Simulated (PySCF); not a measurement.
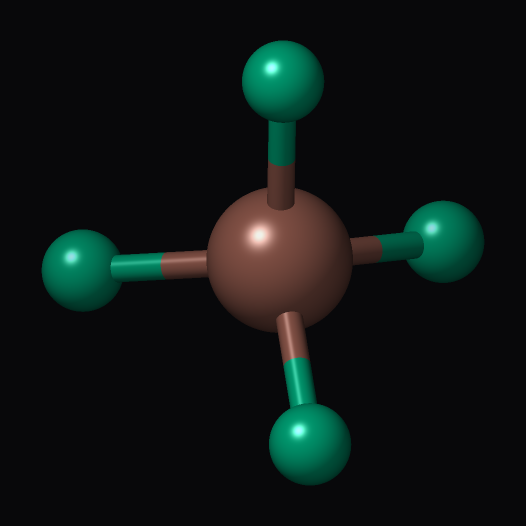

Rendered structure (ball-and-stick style). Colours: aluminium brown, hydrogen teal.

State: charge −1, singlet. The geometry was computed by an optimisation with GFN2-xTB. No frequency run is at hand to confirm it as a minimum.

Identify the structure.

The species is AlH₄⁻. Its SMILES string is `[AlH4-]`. This geometry has Td symmetry. Coordination: 1 Al tetrahedral.

The TDDFT wB97X-D/def2-SVPD run behind this (5 atoms in its input) needed 1.2 s of wall time on one thread (processor not recorded).
